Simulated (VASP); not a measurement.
## Driving VASP from ASE on ZrPbO3

Do ASE scripts that read ZrPbO3 from different structure formats give one answer, and do several routes find one equilibrium volume? All runs use PBEsol. Left out of this account: 1 further run (self-consistent run: a reference on another mesh). The start is a computed cell from the Materials Project.

Method: PBEsol; plane waves and PAW (Zr_sv, Pb_d, O), in VASP 6.6.1.

### 1. Set-up

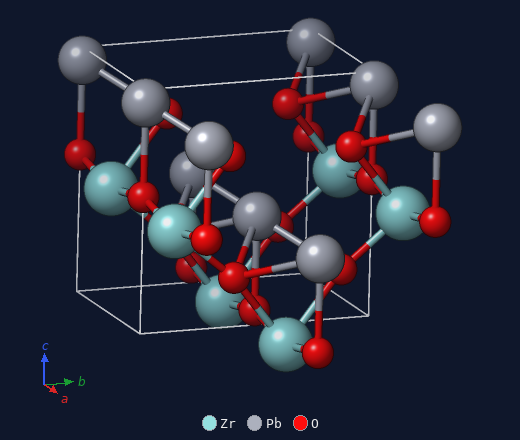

The cell as given, slightly off an axis (zirconium light teal, lead light grey, oxygen red). 2×1×1 cells are drawn. This picture shows the conventional cell, with its axes. Some periodic images of atoms are drawn too.

Coordinates:

```
Zr Pb O
1.0
     4.17636    0.00000    0.00000
     0.00000    2.98070    3.06698
     0.00000   -2.98070    3.06698
Zr Pb O
1 1 3
Cartesian
  2.0882 0.0000 3.1092
  0.0000 0.0000 5.7967
  2.0882 -1.5831 1.8254
  2.0882 1.5831 1.8254
  0.0000 0.0000 3.4344
```

### 2. Total energy, forces and stress (PBEsol, through ASE)

A single point through ASE, with the structure read from an extended xyz file.

File run.py:

```python
import numpy as np
from ase.calculators.vasp import Vasp
from ase.io import read
from ase.dft.bandgap import bandgap

atoms = read('ZrPbO3.xyz')

calc = Vasp(
    xc='pbesol',
    pp='PBE',
    prec='Accurate',
    encut=520,
    ediff=1e-06,
    nelm=100,
    ismear=-1,
    sigma=0.05,
    lreal=False,
    algo='Normal',
    nbands=28,
    lasph=True,
    lorbit=11,
    lwave=False,
    lcharg=False,
    kpar=4,
    isif=2,
    pp_version='64',
    setups={'Zr': '_sv', 'Pb': '_d', 'O': ''},
    kpts=(6, 6, 6),
    gamma=True,
    txt='vasp.out',
)
atoms.calc = calc

print("energy (eV):", round(atoms.get_potential_energy(), 6))
print("Fermi level (eV):", round(calc.get_fermi_level(), 4))
print("forces (eV/A):")
print(np.round(atoms.get_forces(), 4))
print("stress (GPa, Voigt, tension positive):", np.round(atoms.get_stress() * 160.21766, 3))
gap, p1, p2 = bandgap(calc, direct=False)
print("gap on the mesh (eV):", round(gap, 4))
```

File ZrPbO3.xyz:

```xyz
5
Lattice="4.1763560000 0.0000000000 0.0000000000 0.0000000000 2.9806970000 3.0669830000 0.0000000000 -2.9806970000 3.0669830000" Properties=species:S:1:pos:R:3 pbc="T T T"
Zr     2.0881780000      0.0000000000      3.1092030880
Pb     0.0000000000      0.0000000000      5.7967328173
O      2.0881780000     -1.5831077906      1.8254314778
O      2.0881780000      1.5831077906      1.8254314778
O      0.0000000000      0.0000000000      3.4344443672
```

Potentials, in the order of the species: Zr_sv, Pb_d and O (PBE family, release 64).

Started as:

```sh
> export ASE_VASP_COMMAND="mpirun -np 4 vasp_std"
> python run.py
```

Log:

```text
energy (eV): -41.238186
Fermi level (eV): 5.8299
forces (eV/A):
[[ 0.      0.      0.0302]
 [ 0.      0.     -0.1959]
 [ 0.      0.1289  0.1008]
 [ 0.     -0.1289  0.1008]
 [ 0.      0.     -0.0358]]
stress (GPa, Voigt, tension positive): [ 6.962  6.996  6.92  -0.    -0.    -0.   ]
gap on the mesh (eV): 2.5987
```

It took 14 s on 4 MPI ranks of Intel Xeon 6975P-C (Granite Rapids), shared host; peak memory 0.96 GiB; 51 s of CPU time.

The logs omit lines about the potential files and the build; timing stands in the text.

ASE turned this into the INCAR:

```
ENCUT = 520.000000
SIGMA = 0.050000
EDIFF = 1.00e-06
ALGO = Normal
GGA = PS
PREC = Accurate
ISIF = 2
ISMEAR = -1
KPAR = 4
LORBIT = 11
NBANDS = 28
NELM = 100
LASPH = .TRUE.
LCHARG = .FALSE.
LWAVE = .FALSE.
LREAL = .FALSE.
```

ASE turned this into the KPOINTS:

```
KPOINTS created by Atomic Simulation Environment
0
Gamma
6 6 6
0 0 0
```

vasp.out:

```text
[banner, memory and clock lines left out]
running    4 mpi-ranks, on    1 nodes
 distrk:  each k-point on    1 cores,    4 groups
 distr:  one band on    1 cores,    1 groups

 POSCAR found type information on POSCAR ZrPbO
 POSCAR found :  3 types and       5 ions
|                                                                             |
|               ----> ADVICE to this user running VASP <----                  |
|                                                                             |
|     You enforced a specific xc type in the INCAR file but a different       |
|     [... a line on the potential file left out ...]
|     I HOPE YOU KNOW WHAT YOU ARE DOING!                                     |
|                                                                             |

 LDA part: xc-table for (Slater+PW92), standard interpolation
 POSCAR, INCAR and KPOINTS ok, starting setup
 FFT: planning ... GRIDC
 FFT: planning ... GRID_SOFT
 FFT: planning ... GRID
 WAVECAR not read
 entering main loop
       N       E                     dE             d eps       ncg     rms          rms(c)
DAV:   1     0.520523212808E+03    0.52052E+03   -0.21877E+04  2920   0.173E+03
DAV:   2     0.173012749886E+02   -0.50322E+03   -0.48048E+03  3192   0.481E+02
DAV:   3    -0.449123394024E+02   -0.62214E+02   -0.61034E+02  4088   0.173E+02
DAV:   4    -0.486996918356E+02   -0.37874E+01   -0.37800E+01  4784   0.345E+01
DAV:   5    -0.488258444586E+02   -0.12615E+00   -0.12611E+00  3928   0.521E+00    0.268E+01
DAV:   6    -0.415528976942E+02    0.72729E+01   -0.44139E+01  3868   0.435E+01    0.114E+01
DAV:   7    -0.413043977586E+02    0.24850E+00   -0.35316E+00  3676   0.126E+01    0.766E+00
DAV:   8    -0.412455174051E+02    0.58880E-01   -0.53192E-01  4100   0.608E+00    0.154E+00
DAV:   9    -0.412373745979E+02    0.81428E-02   -0.68631E-02  4356   0.195E+00    0.452E-01
DAV:  10    -0.412383260066E+02   -0.95141E-03   -0.10289E-02  3336   0.809E-01    0.485E-01
DAV:  11    -0.412381673632E+02    0.15864E-03   -0.21718E-03  3936   0.395E-01    0.384E-02
DAV:  12    -0.412381785395E+02   -0.11176E-04   -0.12484E-04  4072   0.121E-01    0.207E-02
DAV:  13    -0.412381853367E+02   -0.67972E-05   -0.31703E-05  3676   0.488E-02    0.226E-02
DAV:  14    -0.412381857136E+02   -0.37689E-06   -0.92950E-06  3188   0.251E-02
   1 F= -.41238186E+02 E0= -.41238186E+02  d E =-.791676E-11
```

Parts of OUTCAR (step 2):

```text
ion  position               nearest neighbor table
   1  0.500  0.507  0.507-   3 2.04   4 2.04   5 2.11   5 2.11   3 2.27   4 2.27   2 3.40   2 3.40
                             2 3.66   2 3.66   2 3.66   2 3.66
   2  0.000  0.945  0.945-   5 2.36   4 2.67   3 2.67   3 2.67   4 2.67   1 3.40   1 3.40   1 3.66
                             1 3.66   1 3.66   1 3.66
   3  0.500  0.032  0.563-   1 2.04   1 2.27   2 2.67   2 2.67
   4  0.500  0.563  0.032-   1 2.04   1 2.27   2 2.67   2 2.67
   5  0.000  0.560  0.560-   1 2.11   1 2.11   2 2.36

  LATTYP: Found a base centered orthorhombic cell.
 ALAT       =     5.9613940000
 B/A-ratio  =     1.0289482628
 C/A-ratio  =     0.7005670150

 Subroutine GETGRP returns: Found  4 space group operations
 (whereof  4 operations were pure point group operations)

The static configuration has the point symmetry C_2v.

 Found     52 irreducible k-points:

   k-points           NKPTS =     52   k-points in BZ     NKDIM =     52   number of bands    NBANDS=     28

   dimension x,y,z NGX =    32 NGY =   32 NGZ =   32
   dimension x,y,z NGXF=    64 NGYF=   64 NGZF=   64

   ENCUT  =  520.0 eV  38.22 Ry    6.18 a.u.   7.77  7.95  7.95*2*pi/ulx,y,z

   NELECT =      44.0000    total number of electrons

 k-points in reciprocal lattice and weights: KPOINTS created by Atomic Simulation Env
   0.00000000  0.00000000  0.00000000       0.005
   0.16666667  0.00000000  0.00000000       0.009
   0.33333333  0.00000000  0.00000000       0.009
   0.50000000  0.00000000  0.00000000       0.005
   0.00000000  0.16666667  0.00000000       0.019
   0.16666667  0.16666667  0.00000000       0.037
   0.33333333  0.16666667  0.00000000       0.037
   0.50000000  0.16666667  0.00000000       0.019
   0.00000000  0.33333333  0.00000000       0.019
[...]
0.33333333  0.50000000  0.50000000       0.009
   0.50000000  0.50000000  0.50000000       0.005

 average (electrostatic) potential at core
       1 -77.4476       2 -90.8963       3 -68.5779       4 -68.5779       5 -68.9273

 E-fermi :   5.8299

 k-point     1 :       0.0000    0.0000    0.0000
  band No.  band energies     occupation
    ...
     18       3.4775      2.00000
     19       3.5782      2.00000
     20       3.6080      2.00000
     21       3.6125      2.00000
     22       4.0584      2.00000
     23       8.1606      0.00000
     24       8.6776      0.00000
     25       8.8498      0.00000
     26       9.8843      0.00000
     27      10.9532      0.00000
    ...

 k-point     2 :       0.1667    0.0000    0.0000
  band No.  band energies     occupation
    ...
     18       3.3590      2.00000
     19       3.4406      2.00000
     20       3.4709      2.00000
     21       3.8084      2.00000
     22       4.0213      2.00000
     23       8.5680      0.00000
     24       8.6053      0.00000
     25       8.9017      0.00000
     26      10.1307      0.00000
     27      10.2504      0.00000
    ...

 k-point     3 :       0.3333    0.0000    0.0000
  band No.  band energies     occupation
    ...
     18       3.1935      2.00000
     19       3.2327      2.00000
     20       3.4408      2.00000
     21       4.0206      2.00000
     22       4.2837      2.00000
     23       8.5519      0.00000
     24       8.9736      0.00000
     25       9.1986      0.00000
     26       9.3593      0.00000
     27      10.6833      0.00000
    ...

  Total       -3.3179346     -3.3343657     -3.2977845      0.0000000      0.0000000      0.0000000
  in kB      -69.6180252    -69.9627880    -69.1952276      0.0000000      0.0000000      0.0000000
  external PRESSURE =     -69.5920136 kB  Pullay stress =       0.0000000 kB

  energy-cutoff  :      520.00
  volume of cell :       76.36
      direct lattice vectors                 reciprocal lattice vectors
     4.176356000  0.000000000  0.000000000     0.239443189  0.000000000  0.000000000
     0.000000000  2.980697000  3.066983000     0.000000000  0.167746000  0.163026662
     0.000000000 -2.980697000  3.066983000     0.000000000 -0.167746000  0.163026662

 POSITION                                       TOTAL-FORCE (eV/Angst)
 -----------------------------------------------------------------------------------
      2.08818      0.00000      3.10920         0.000000      0.000000      0.030193
      0.00000      0.00000      5.79673         0.000000      0.000000     -0.195908
      2.08818     -1.58311      1.82543         0.000000      0.128923      0.100759
      2.08818      1.58311      1.82543         0.000000     -0.128923      0.100759
      0.00000      0.00000      3.43444         0.000000      0.000000     -0.035803
 -----------------------------------------------------------------------------------
    total drift:                                0.000000     -0.000001     -0.000047

  FREE ENERGIE OF THE ION-ELECTRON SYSTEM (eV)
  ---------------------------------------------------
  free  energy   TOTEN  =       -41.2381857136 eV

  energy  without entropy=      -41.2381857135  energy(sigma->0) =      -41.23818571

 total charge
# of ion       s       p       d       tot
------------------------------------------
    1        2.190   6.060   1.400   9.650
    2        1.479   0.412   9.858  11.749
    3        1.563   3.414   0.000   4.977
    4        1.563   3.414   0.000   4.977
    5        1.563   3.440   0.000   5.004
--------------------------------------------------
tot          8.359  16.740  11.258  36.357

[... 3 further parts left out ...]
```

The gap is read on the k-mesh alone, so it is an upper bound where the band edges lie off the mesh. The PAW data sets were made with PBE, which is usual practice but a small mismatch for other functionals. At this level the cell is under a tension of 7.0 GPa, so at these settings it is away from equilibrium.

Numbers from this step:

```
SCF cycles                     : 14
electrons                      : 44
bands                          : 28
irreducible k-points           : 52
symmetry operations            : 4
free energy (TOTEN)            : -41.24 eV
Fermi energy                   : 5.830 eV
pressure                       : -6.959 GPa
metallic                       : no
valence top at k               : 0.5, 0, 0
conduction bottom at k         : 0, 0.5, 0
least direct gap at k          : 0, 0.5, 0
gap on the k-mesh              : 2.599 eV
least direct gap on the k-mesh : 2.861 eV
```

Force by atom:

```
atom  x (eV/Å)  y (eV/Å)  z (eV/Å)   size
 Zr1     0.000     0.000     0.030  0.030
 Pb2     0.000     0.000    -0.196  0.196
  O3     0.000     0.129     0.101  0.164
  O4     0.000    -0.129     0.101  0.164
  O5     0.000     0.000    -0.036  0.036
```

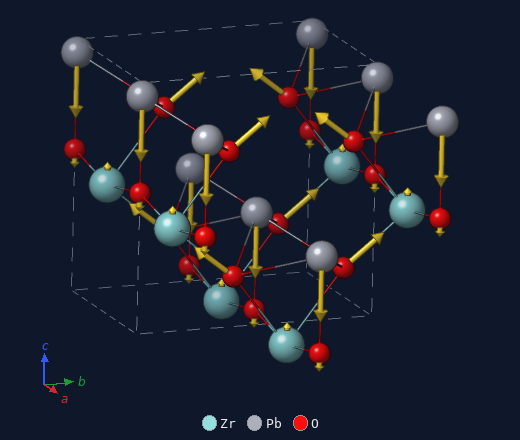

Force as arrows, the longest 0.196 eV/Å. 2×1×1 conventional cells are drawn. Some periodic images of atoms are drawn too.

The pressure is -6.96 GPa and the largest force 0.196 eV/Å, so the cell is not at a minimum at these settings.

(Continued in part 2 of 4.)

[Lines on the potential files, build, host, timing and source positions are cut from VASP's logs without a mark.]

[Logs are printed without paths, hosts, clocks, repeated set-up lines and the standing remarks that a program may print on its own settings, such as how far it seeks lower states.]

[Hosts, paths, dates, database ids (printed as entryN), source tags and the programs' standing remarks are cut or masked in the printed files.]

[A measured line is paired with the nearest computed mode of its activity, which favours agreement.]

[In band tables of VASP the shares of atoms and orbitals are scaled to a sum of 1 inside the atoms' spheres.]
